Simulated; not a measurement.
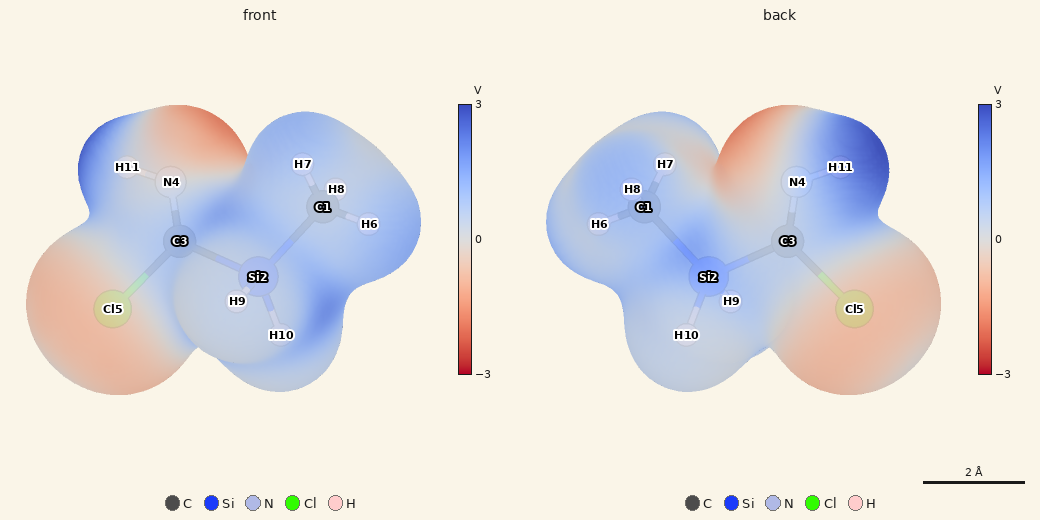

Figure 1: C2H6ClNSi (SMILES C[SiH2]C(=N)Cl). The molecular electrostatic potential painted on the density surface at 0.004 e/bohr³, seen from the front and from behind; the colour scale runs from red (negative) to blue (positive).

Method: RKS PBE0-D4/6-31G.

```xyz
11

C    -1.1971    0.4357    1.1447
Si   -0.0845    0.8447   -0.3346
C     0.9640   -0.7080   -0.7343
N     0.9721   -1.7783   -0.0902
Cl    2.0540   -0.4501   -2.2855
H    -1.8022    1.3020    1.4296
H    -0.5860    0.1337    1.9996
H    -1.8635   -0.3944    0.8952
H     0.8930    1.9477   -0.0517
H    -0.8514    1.1711   -1.5814
H     1.5666   -2.5611   -0.3708
```

Question: Which sites attract a positive test charge, and which a negative one?

Answer: A positive charge is drawn to the negative regions and a negative charge to the positive ones. The most negative region (about −1.7 V, or −39 kcal/mol for a unit charge) lies over N4, the most positive (about +2.8 V, or +65 kcal/mol for a unit charge) over H11. N4 is a likely acceptor of a hydrogen bond.

Cost: the PBE0-D4/6-31G relaxation behind this (11 atoms in its input) took 69 s (wall time) on one thread (processor not recorded). Command: `dft run input.yaml --threads 1 --pin off --max-ram 2048MiB --backend cpu --events-out ev --progress --plain --runs-dir out`. The program was a development build.
